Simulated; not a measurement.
# Simulated STM of Au(110)-(2x1)-Bi, hollow site, part 2 of 3

Aim: Tersoff-Hamann images and vacuum spectra of Au(110)-(2x1)-Bi, hollow site.

Plane-wave DFT, PBE, built-in PAW (the session's first sound run).

So far, work function, upper face (eV): step 2 (relaxation) 3.88.

## 3. Images and spectra

This step: plane-wave DFT, PBE, built-in PAW; Tersoff-Hamann images.

In the Tersoff-Hamann model the current follows the density of the states between the Fermi level and the bias, at the tip's place. That density is a faint tail, so the mesh is dense, empty bands are added and converged tightly, and narrow windows give the spectrum.

The input, input.yaml:

```yaml
crystal:
  lattice:
    - [4.08, 0.0, 0.0]
    - [0.0, 5.7699913345, 0.0]
    - [0.0, 0.0, 24.234854468]
  atoms:
    - { symbol: Au, position: [0.0, 0.0, 0.350734518] }
    - { symbol: Au, position: [0.0, 0.5, 0.350734518] }
    - { symbol: Au, position: [0.5, 0.25, 0.4102561394] }
    - { symbol: Au, position: [0.5, 0.75, 0.4102561394] }
    - { symbol: Au, position: [0.0, -0.0041241552, 0.4746409858] }
    - { symbol: Au, position: [0.0, 0.5041241552, 0.4746409858] }
    - { symbol: Au, position: [0.5, 0.25, 0.5328831757] }
    - { symbol: Au, position: [0.5, 0.75, 0.540879417] }
    - { symbol: Au, position: [0.0, -0.0084290096, 0.6014281822] }
    - { symbol: Au, position: [0.0, 0.5084290096, 0.6014281822] }
    - { symbol: Bi, position: [0.5, 0.25, 0.6589795622] }
kpoints:
  mp_grid: { grid: [14, 10, 1] }
hamiltonian:
  xc: pbe
scf:
  occupations: { method: fermi_dirac, width: 0.05 }
  convergence: { dr2_threshold: 1.0e-09 }
  n_extra_bands: 23
efield:
  axis: 3
  dipole_correction: true
  ramp_position: 0.97
  ramp_width: 0.06
output:
  band_densities:
    - { e_range: [-0.1, 0] }
    - { e_range: [-0.5, 0] }
    - { e_range: [-1.0, 0] }
    - { e_range: [0, 0.1] }
    - { e_range: [0, 0.5] }
    - { e_range: [0, 1.0] }
    - { e_range: [-2.0, -1.8] }
    - { e_range: [-1.8, -1.6] }
    - { e_range: [-1.6, -1.4] }
    - { e_range: [-1.4, -1.2] }
    - { e_range: [-1.2, -1.0] }
    - { e_range: [-1.0, -0.8] }
    - { e_range: [-0.8, -0.6] }
    - { e_range: [-0.6, -0.4] }
    - { e_range: [-0.4, -0.2] }
    - { e_range: [-0.2, 0.0] }
    - { e_range: [0.0, 0.2] }
    - { e_range: [0.2, 0.4] }
    - { e_range: [0.4, 0.6] }
    - { e_range: [0.6, 0.8] }
    - { e_range: [0.8, 1.0] }
    - { e_range: [1.0, 1.2] }
    - { e_range: [1.2, 1.4] }
    - { e_range: [1.4, 1.6] }
    - { e_range: [1.6, 1.8] }
    - { e_range: [1.8, 2.0] }
  band_residual_tolerance: 0.0001
  dos: { projected: true, e_range: [-5, 4] }
  write_potential: true
  write_density: true
  volumetric_format: npy
```

Command:

```bash
dft run input.yaml --threads 4 --pin off --max-ram 12288MiB --backend cpu --events-out ev --progress --plain --runs-dir out
```

Numbers of over 12 decimals in the logs are rounded to 6 here.

The log of the run:

```text
[...]
Crystal: 11 atoms, lattice volume = 570.526 Å³
Basis set: ecut = 420 eV, 11183 PW (Γ)
Bands: 126, of which v1, the nominal top of the filled ones, is band 103 counted from 1 (102 counted from 0)
Symmetry: 4 space group operations
[...]
k-points: 48 of 140
[...]
SCF iter   1: F=—  HF=-143887.860185 eV  |F-HF|=—  |Δ(HF+E_count)|=         —  Δρ=2.35e-3  dr2=5.55e-1  ethr=1.77e-3  p=0.083 e·Å  D=2.63e-2 V/Å  ΔV_dip=-0.64 eV  dr2_dipole=2.09e-1  V_vac-E_F(+/−)=3.83/4.47 eV  ⟨swp⟩=7.2  Hψ=24817  notcnv=0  defer=380
[...]
SCF iter  10: F=-143887.853345 eV  HF=-143887.853345 eV  |F-HF|=3.49e-10  |Δ(HF+E_count)|=   4.42e-9  Δρ=1.73e-7  dr2=2.48e-10  ethr=1.00e-12  p=0.137 e·Å  D=4.33e-2 V/Å  ΔV_dip=-1.05 eV  dr2_dipole=1.39e-12  V_vac-E_F(+/−)=3.85/4.90 eV  ⟨swp⟩=21.6  Hψ=29437  notcnv=0
SCF 1 converged in 10 iterations: F = -143887.853345 eV  dr2 = 2.48e-10
[...]
SCF converged after 10 iterations
Free energy (F): -143887.853345 eV
[...]
Internal energy: -143887.822530 eV  (E = F + TS)
E sigma→0 (E₀):  -143887.837937 eV
Entropy (-TS):   -0.030815 eV (-2.801 meV/atom)
Fermi energy:    3.897379 eV
Dipole field:    D = 0.043311 V/Å  (p = 0.136556 e·Å, saw-weighted, corrected)
Work function:   Φ+ = 3.8501 eV   Φ− = 4.8997 eV
[...]
--- Band table (eV; the first three rows and the last of 48) ---
  k-point 0: bands = [... 99 lower, 3.3943, 3.3969, 4.0511, 4.0703, 4.1868, 4.5902, 4.9077, 5.1769, ... 19 higher]
  k-point 1: bands = [... 99 lower, 2.8606, 3.2435, 3.5926, 4.1112, 4.3290, 4.9692, 5.0127, 5.7000, ... 19 higher]
  k-point 2: bands = [... 99 lower, 2.3308, 2.5680, 3.0383, 4.0528, 4.7680, 5.2644, 5.5292, 6.1811, ... 19 higher]
  k-point 47: bands = [... 99 lower, 2.6237, 2.9184, 3.1916, 3.5734, 3.6931, 4.2465, 4.7762, 5.1903, ... 19 higher]
--- Band densities, each state counted as filled ---
  window                                       electrons  max residual (eV)  cut levels
  e_range: [-0.1, 0]                            0.342857             3.2e-6           0
  e_range: [-0.5, 0]                            1.757143             3.2e-6           0
  e_range: [-1, 0]                              3.771429             3.2e-6           0
  e_range: [0, 0.1]                             0.357143             1.2e-5           0
  e_range: [0, 0.5]                             2.257143             3.7e-5           0
  e_range: [0, 1]                               3.800000             4.3e-5           0
  e_range: [-2, -1.8]                           4.100000             1.4e-6           0
  e_range: [-1.8, -1.6]                         2.500000             1.2e-6           0
  e_range: [-1.6, -1.4]                         0.957143             1.2e-6           0
  e_range: [-1.4, -1.2]                         0.585714             1.1e-6           0
  e_range: [-1.2, -1]                           1.014286             1.2e-6           0
  e_range: [-1, -0.8]                           0.728571             1.1e-6           0
  e_range: [-0.8, -0.6]                         0.842857             1.0e-6           0
  e_range: [-0.6, -0.4]                         0.657143             9.7e-7           0
  e_range: [-0.4, -0.2]                         0.914286             2.6e-6           0
  e_range: [-0.2, 0]                            0.628571             3.2e-6           0
  e_range: [0, 0.2]                             0.928571             3.5e-5           0
  e_range: [0.2, 0.4]                           0.928571             3.7e-5           0
  e_range: [0.4, 0.6]                           0.885714             4.3e-5           0
  e_range: [0.6, 0.8]                           0.728571             2.8e-5           0
  e_range: [0.8, 1]                             0.328571             2.7e-5           0
  e_range: [1, 1.2]                             1.142857             2.9e-5           0
  e_range: [1.2, 1.4]                           0.985714             3.4e-5           0
  e_range: [1.4, 1.6]                           0.914286             2.9e-5           0
  e_range: [1.6, 1.8]                           0.742857             1.9e-5           0
  e_range: [1.8, 2]                             0.728571             3.1e-5           0
```

The job ended after 2.9 min (4 threads of Arm Neoverse V1, shared host; peak memory 4 GiB; 11 min of CPU time).

Numbers from this step:

| Quantity | Value |
| --- | --- |
| energy at zero smearing | -143887.8379 eV |
| work function, upper face | 3.850 eV |
| work function, lower face | 4.900 eV |
| dipole along the normal | 0.1366 e·Å |
| decay constant at -0.1 V | 1.128 Å⁻¹ |
| decay constant at -0.5 V | 1.108 Å⁻¹ |
| decay constant at -1 V | 1.137 Å⁻¹ |
| decay constant at +0.1 V | 1.075 Å⁻¹ |
| decay constant at +0.5 V | 1.007 Å⁻¹ |
| decay constant at +1 V | 0.9943 Å⁻¹ |
| step between the vacuum levels | -1.050 eV |

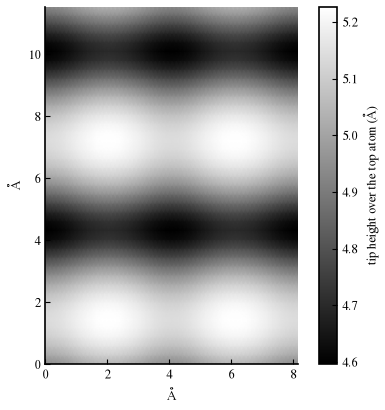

Tip height over the top atom over a1 and a2. Constant current at the density 6.973e-06 e/Å^3, sample bias +1 V. The cell is repeated, with its origin at the lower left corner.

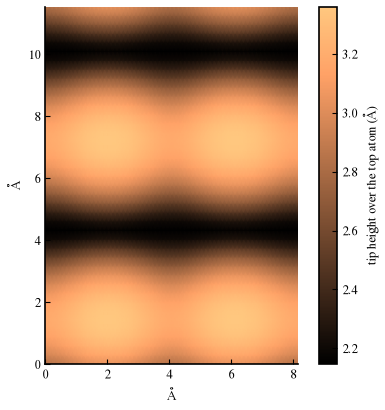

Tip height over the top atom over a1 and a2. Constant current at the density 1.692e-05 e/Å^3, sample bias -0.1 V. The cell is repeated, with its origin at the lower left corner.

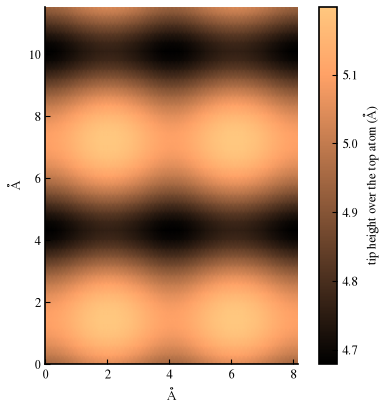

Tip height over the top atom over a1 and a2. Constant current at the density 1.081e-06 e/Å^3, sample bias -0.5 V. The cell is repeated, with its origin at the lower left corner.

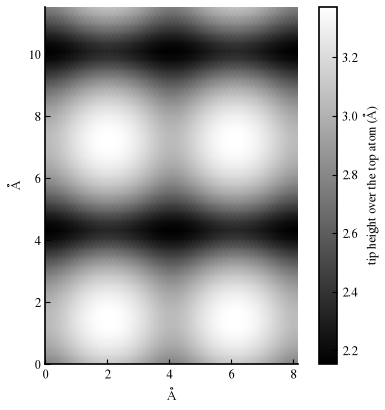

Tip height over the top atom over a1 and a2. Constant current at the density 1.756e-04 e/Å^3, sample bias -1 V. The cell is repeated, with its origin at the lower left corner.

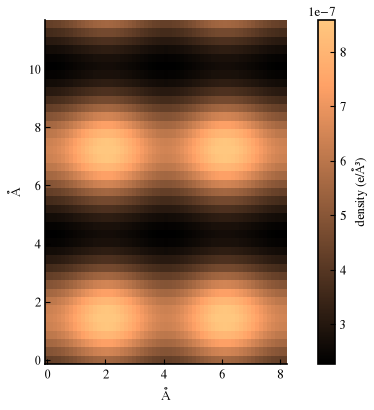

Density over a1 and a2. Constant height 5 Å over the top atom, sample bias +0.1 V. The cell is repeated, with its origin at the lower left corner.

Table of local density of states 4 A over the top atom by energy, zero at the Fermi level; values in e/(Å³ eV):

| energy (eV) | mean over the cell | over Bi (atom 11) | over Au (atom 9) |
| --- | --- | --- | --- |
| -1.90 | 2.7e-6 | 5.1e-6 | 1.9e-6 |
| -1.70 | 4.8e-6 | 1.1e-5 | 3.2e-6 |
| -1.50 | 6.8e-6 | 1.7e-5 | 4.7e-6 |
| -1.30 | 4.0e-6 | 1.1e-5 | 2.1e-6 |
| -1.10 | 2.1e-5 | 4.9e-5 | 1.5e-5 |
| -0.90 | 1.2e-5 | 2.7e-5 | 8.9e-6 |
| -0.70 | 1.6e-5 | 3.5e-5 | 1.1e-5 |
| -0.50 | 2.1e-5 | 3.9e-5 | 1.8e-5 |
| -0.30 | 2.5e-5 | 5.2e-5 | 1.9e-5 |
| -0.10 | 1.7e-5 | 3.3e-5 | 1.4e-5 |
| -0.05 | 1.8e-5 | 3.7e-5 | 1.5e-5 |
| 0.05 | 4.4e-5 | 9.2e-5 | 3.4e-5 |
| 0.10 | 5.4e-5 | 1.1e-4 | 4.3e-5 |
| 0.30 | 6.3e-5 | 1.3e-4 | 5.1e-5 |
| 0.50 | 9.0e-5 | 1.8e-4 | 7.4e-5 |
| 0.70 | 4.6e-5 | 8.9e-5 | 3.5e-5 |
| 0.90 | 7.2e-6 | 1.2e-5 | 5.8e-6 |
| 1.10 | 1.0e-4 | 1.9e-4 | 8.5e-5 |
| 1.30 | 1.6e-4 | 3.2e-4 | 1.4e-4 |
| 1.50 | 1.7e-4 | 3.7e-4 | 1.4e-4 |
| 1.70 | 2.4e-4 | 4.0e-4 | 2.2e-4 |
| 1.90 | 1.5e-4 | 2.4e-4 | 1.4e-4 |

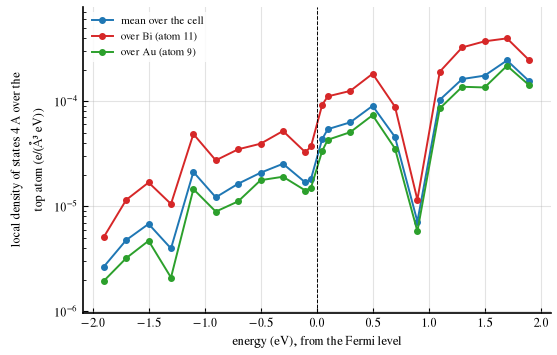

Local density of states 4 A over the top atom, plotted against energy.

States from -0.1 to 0 eV. The planar mean of the window's density by height over the top atom:

| height over the top atom (Å) | planar mean of the window's density (e/Å³) |
| --- | --- |
| 1.50 | 3.9e-4 |
| 1.75 | 2.4e-4 |
| 2.00 | 1.4e-4 |
| 2.25 | 8.5e-5 |
| 2.50 | 5.0e-5 |
| 2.75 | 2.9e-5 |
| 3.00 | 1.7e-5 |
| 3.25 | 9.8e-6 |
| 3.50 | 5.6e-6 |
| 3.75 | 3.2e-6 |
| 4.00 | 1.8e-6 |
| 4.25 | 1.0e-6 |
| 4.50 | 5.8e-7 |
| 4.75 | 3.3e-7 |
| 5.00 | 1.9e-7 |
| 5.25 | 1.0e-7 |
| 5.50 | 5.9e-8 |
| 5.75 | 3.3e-8 |
| 6.00 | 1.9e-8 |
| 6.25 | 1.0e-8 |
| 6.50 | 5.9e-9 |
| 6.75 | 3.3e-9 |

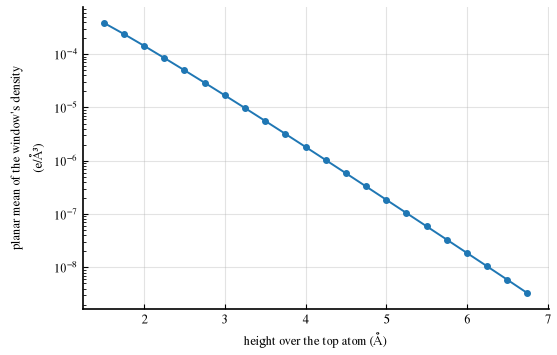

Planar mean of the window's density, plotted against height over the top atom.

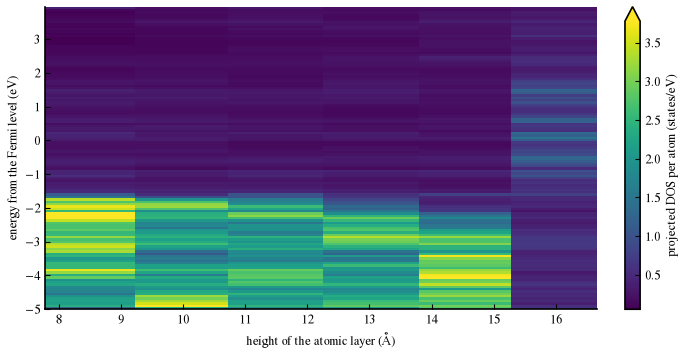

Projected DOS per atom over height of the atomic layer and energy from the Fermi level. Layers: Au2 Au2 Au2 Au2 Au2 Bi from below.

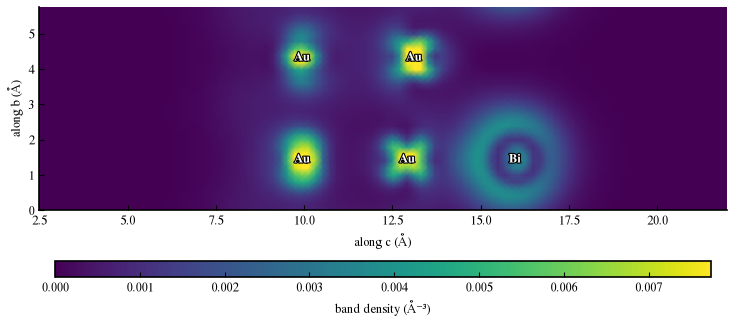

Band density in the cb plane at fractional x = 0.500, with atoms of Au and Bi within 0.2 Å of it. The far vacuum is left out of the map.

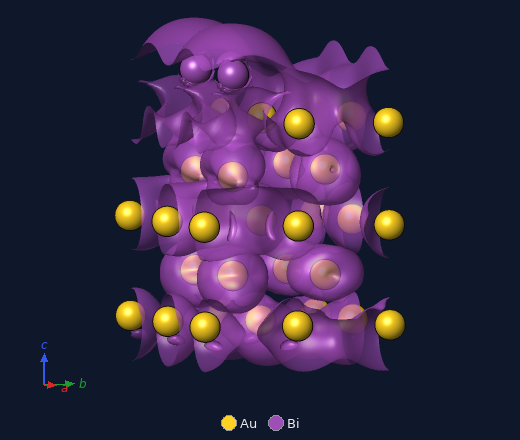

Surface of band density = 0.0012 Å⁻³, which holds about 70 % of the integral of its size. 2×1×1 cells are drawn.

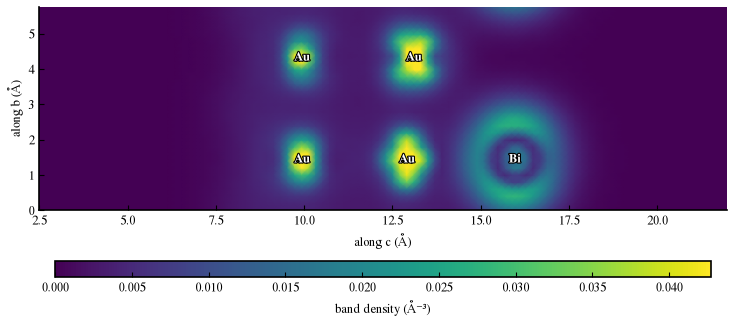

Band density in the cb plane at fractional x = 0.500, with atoms of Au and Bi within 0.2 Å of it. The far vacuum is left out of the map.

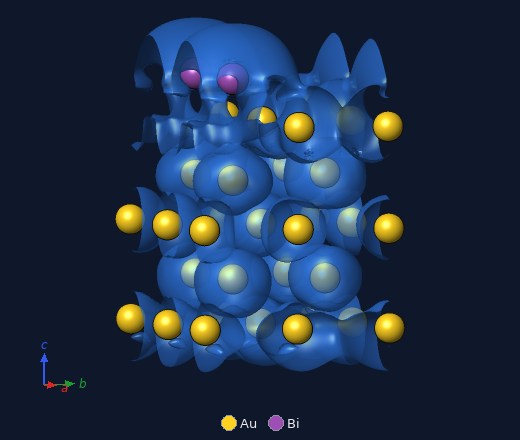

Surface of band density = 0.0054 Å⁻³, which holds about 70 % of the integral of its size. 2×1×1 cells are drawn.

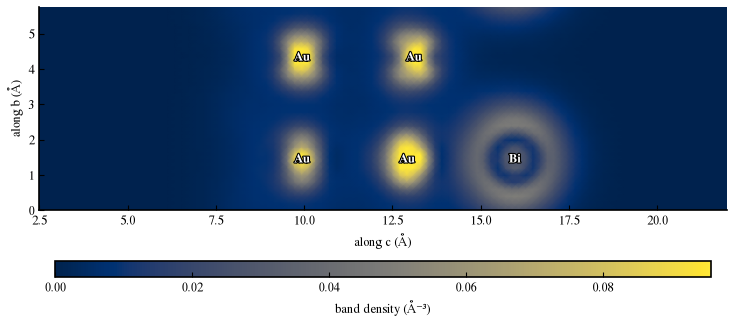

Band density in the cb plane at fractional x = 0.500, with atoms of Au and Bi within 0.2 Å of it. The far vacuum is left out of the map.

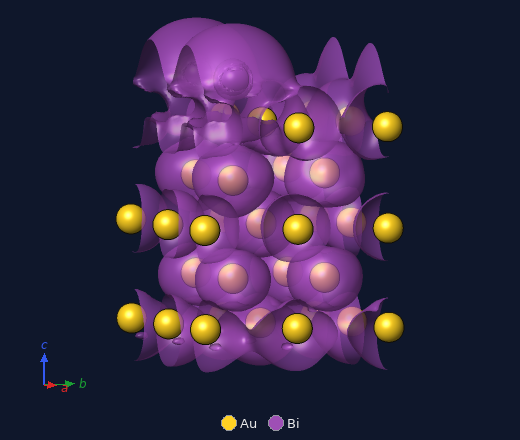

Surface of band density = 0.012 Å⁻³, which holds about 70 % of the integral of its size. 2×1×1 cells are drawn.

By hand: a state at energy E under a flat barrier decays with κ = 0.512 √(barrier in eV) Å⁻¹. For the window at +0.1 V the mean barrier is 3.85 − (+0.05) = 3.80 eV, so κ = 1.00 Å⁻¹ for states at the zone centre; the fit gives 1.07 Å⁻¹. It is larger, as for states with momentum along the surface, which decay faster.

Over the biases and setpoints the corrugation runs from 0.52 to 1.5 Å.

## 4. Another functional: hamiltonian.xc = "r2scan"

This step: plane-wave DFT, r2SCAN, built-in PAW; Tersoff-Hamann images, but for the change named below.

The geometry is kept and the functional is r2SCAN; other changes against the main runs: but for the change named below files and cutoff 420 → 500.

input.yaml, the sections that differ from step 3:

```yaml
hamiltonian:
  xc: r2scan
output:
  band_densities: [{ e_range: [-0.5, 0] }, { e_range: [0, 0.5] }]
  write_potential: true
  write_density: true
  volumetric_format: npy
# crystal, kpoints, scf, efield: as in step 3
```

The log of the run:

```text
[...]
Crystal: 11 atoms, lattice volume = 570.526 Å³
Basis set: ecut = 500 eV, 14531 PW (Γ), exchange–correlation on 120×180×720 points (64 copies of the dense FFT grid, shifted against one another)
Bands: 126, of which v1, the nominal top of the filled ones, is band 103 counted from 1 (102 counted from 0)
Symmetry: 4 space group operations
[...]
k-points: 48 of 140
[...]
SCF iter   1: F=—  HF=-144043.690019 eV  |F-HF|=—  |Δ(HF+E_count)|=         —  Δρ=8.45e-3  dr2=8.92e-1  dr2_τ=4.35e-2  ethr=1.77e-3  p=0.083 e·Å  D=2.63e-2 V/Å  ΔV_dip=-0.64 eV  dr2_dipole=2.22e-1  V_vac-E_F(+/−)=4.06/4.70 eV  ⟨swp⟩=7.3  Hψ=24840  notcnv=0  defer=392
[...]
SCF iter  14: F=-144043.633640 eV  HF=-144043.633640 eV  |F-HF|=1.75e-10  |Δ(HF+E_count)|=  1.46e-10  Δρ=7.05e-8  dr2=1.44e-10  dr2_τ=3.52e-12  ethr=1.00e-12  p=0.123 e·Å  D=3.90e-2 V/Å  ΔV_dip=-0.95 eV  dr2_dipole=4.09e-13  V_vac-E_F(+/−)=3.96/4.91 eV  ⟨swp⟩=6.0  Hψ=15045  notcnv=0
SCF 1 converged in 14 iterations: F = -144043.633640 eV  dr2 = 1.44e-10
[...]
SCF converged after 14 iterations
an eigenvalue changed by more than its tolerance at an iteration that met the thresholds in force, so the SCF went on 2 times, its first undamped step at iteration 11: the last check found none over its tolerance
Free energy (F): -144043.633640 eV
[...]
Internal energy: -144043.604520 eV  (E = F + TS)
E sigma→0 (E₀):  -144043.619080 eV
Entropy (-TS):   -0.029120 eV (-2.647 meV/atom)
Fermi energy:    3.804545 eV
Dipole field:    D = 0.039032 V/Å  (p = 0.123067 e·Å, saw-weighted, corrected)
Work function:   Φ+ = 3.9595 eV   Φ− = 4.9054 eV
[...]
--- Band table (eV; the first three rows and the last of 48) ---
  k-point 0: bands = [... 99 lower, 3.2156, 3.2760, 3.9604, 3.9728, 4.1338, 4.5788, 4.8752, 5.1922, ... 19 higher]
  k-point 1: bands = [... 99 lower, 2.6706, 3.0818, 3.4762, 4.0679, 4.2888, 4.9394, 4.9787, 5.7407, ... 19 higher]
  k-point 2: bands = [... 99 lower, 2.1114, 2.3485, 2.9194, 3.9834, 4.7436, 5.2295, 5.5783, 6.2478, ... 19 higher]
  k-point 47: bands = [... 99 lower, 2.4217, 2.7244, 3.0231, 3.4289, 3.5501, 4.1633, 4.7116, 5.1415, ... 19 higher]
--- Band densities, each state counted as filled ---
  window                                       electrons  max residual (eV)  cut levels
  e_range: [-0.5, 0]                            1.714286             1.3e-6           0
  e_range: [0, 0.5]                             2.114286             4.1e-4           0
```

Elapsed: 6.8 min, on 4 threads; peak memory 5.7 GiB.

This step gave:

```yaml
energy_at_zero_smearing: -144043.6191 eV
work_function_upper_face: 3.959 eV
work_function_lower_face: 4.905 eV
dipole_along_the_normal: 0.1231 e·Å
decay_constant_at_minus_0p5_v: 1.157 Å⁻¹
decay_constant_at_plus_0p5_v: 1.066 Å⁻¹
step_between_the_vacuum_levels: -0.9459 eV
```

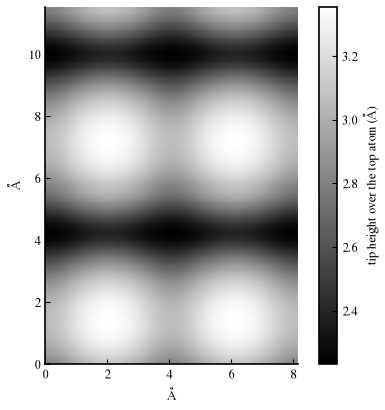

Tip height over the top atom over a1 and a2. Constant current at the density 7.420e-05 e/Å^3, sample bias -0.5 V. The cell is repeated, with its origin at the lower left corner.

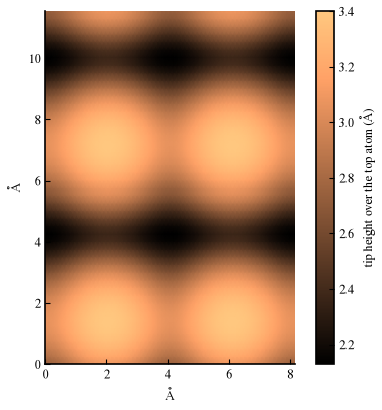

Tip height over the top atom over a1 and a2. Constant current at the density 1.470e-04 e/Å^3, sample bias +0.5 V. The cell is repeated, with its origin at the lower left corner.

The work function comes to 3.96 eV, +0.11 eV from the first level.

(Part 2 of 3 ends here.)

[Logs are printed without paths, hosts, clocks, repeated set-up lines and the standing remarks that a program may print on its own settings, such as how far it seeks lower states.]

[Hosts, paths, dates, database ids (printed as entryN), source tags and the programs' standing remarks are cut or masked in the printed files.]
